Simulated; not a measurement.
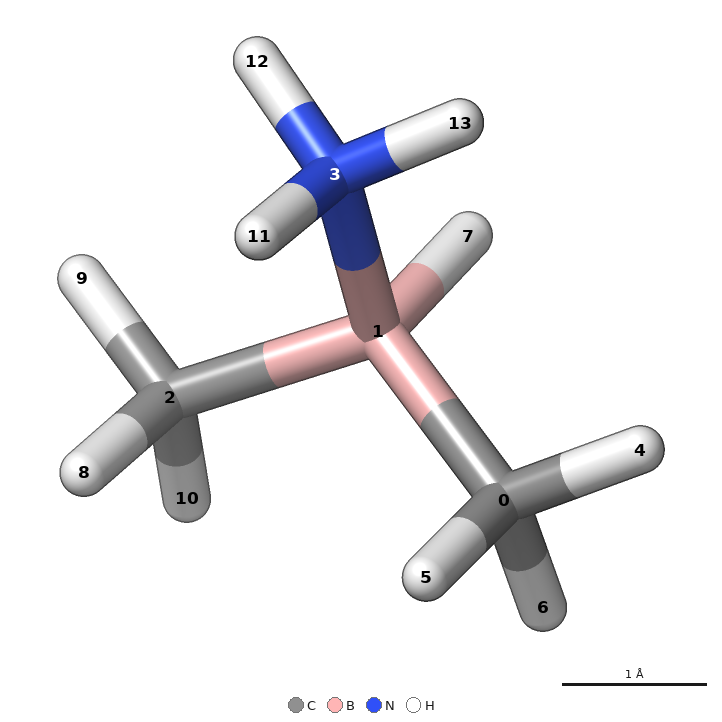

The picture shows the input geometry. Atoms are numbered from 0, in the order of the input.

The calculation was set up as follows.

```yaml
crystal:
  periodic: [false, false, false]
  atoms:
    - {symbol: C, position_ang: [-1.375788, 0.607063, -0.352690]}
    - {symbol: B, position_ang: [0.130485, 0.047793, -0.457451]}
    - {symbol: C, position_ang: [1.218792, 0.851244, 0.415857]}
    - {symbol: N, position_ang: [0.086750, -1.484946, 0.177154]}
    - {symbol: H, position_ang: [-2.115303, 0.000055, -0.891047]}
    - {symbol: H, position_ang: [-1.727289, 0.703921, 0.684810]}
    - {symbol: H, position_ang: [-1.434834, 1.609956, -0.786845]}
    - {symbol: H, position_ang: [0.490379, -0.151518, -1.609077]}
    - {symbol: H, position_ang: [0.931375, 0.953943, 1.472357]}
    - {symbol: H, position_ang: [2.223091, 0.408445, 0.393871]}
    - {symbol: H, position_ang: [1.329704, 1.870192, 0.032173]}
    - {symbol: H, position_ang: [-0.204233, -1.459064, 1.151012]}
    - {symbol: H, position_ang: [1.003084, -1.919200, 0.132257]}
    - {symbol: H, position_ang: [-0.569213, -2.067285, -0.333580]}
basis:
  gaussian: {orbitals: "6-31G*"}
hamiltonian: {xc: {name: r2SCAN}}
md: {timestep: 1 fs, n_steps: 30, ensemble: nvt_nose_hoover, temperature: 1000, initial_velocities: maxwell_boltzmann, seed: 524}
```

Command:

```sh
dft run in.yaml --threads 4 --pin off --events-out ev --progress --plain --max-ram 10444MiB
```

What the program printed (its end):

```
mean field -4399.84508122 eV, -161.6913244126 hartree, gradient 1.7e-5 eV, S^2 0.000000; 1 other end points of the search recorded, 0 dependent functions left out
the calculation of the forces begins
reference -4399.84508836 eV, -161.6913246751 hartree; 17, 17 occupied and 63, 63 virtual orbitals, 1111 factors
md step    30: t =    30.00 fs  T =   262.1 K  F+E_penalty+E_count = -4399.84508122 eV  E_kin = 0.406599 eV  conserved = -4399.46992918 eV  (28 SCF iters)
Total energy: -4399.84508836 eV, -161.6913246751 hartree
Atom 0 at    -1.471559     0.603886    -0.427412 Å, force     1.924120     0.429497     2.016584 eV/Å
Atom 1 at     0.114734     0.132363    -0.545533 Å, force    -1.349478    -0.226588     0.952783 eV/Å
Atom 2 at     1.222240     0.748837     0.411110 Å, force     0.560668     2.227468     1.211109 eV/Å
Atom 3 at     0.133112    -1.464922     0.296822 Å, force    -0.174487    -1.104574    -4.976293 eV/Å
Atom 4 at    -2.099998     0.524785    -1.298184 Å, force    -0.726268    -0.978374    -0.142186 eV/Å
Atom 5 at    -1.766142     0.123129     0.586728 Å, force    -0.735943     0.687145    -1.732923 eV/Å
Atom 6 at    -1.490799     1.700516    -0.234405 Å, force     0.174779    -0.370200     0.157619 eV/Å
Atom 7 at     0.652114     0.017405    -1.602994 Å, force    -0.302006    -0.414734    -0.743833 eV/Å
Atom 8 at     1.410424     0.504585     1.505000 Å, force    -0.802222     0.243227    -0.795352 eV/Å
Atom 9 at     2.061034     0.348502    -0.085711 Å, force     1.919848    -0.496034    -0.372402 eV/Å
Atom 10 at     1.393287     1.869580     0.297471 Å, force    -0.427532    -1.054378     0.217801 eV/Å
Atom 11 at    -0.215530    -1.175025     1.137040 Å, force    -1.167941     0.544070     3.063543 eV/Å
Atom 12 at     1.118521    -1.721709     0.357742 Å, force    -0.373762    -0.468168     0.024283 eV/Å
Atom 13 at    -0.511373    -2.169414    -0.188109 Å, force     1.480224     0.981642     1.119266 eV/Å
Dipole moment:     0.040719    -0.799846     0.347646 e Å
```

The run converged.

A run of the calculation behind this (14 atoms in its input) needed 44 s (wall time) on 4 threads of Arm Neoverse V1. The host was shared, so the time is rough. The program was a development build.
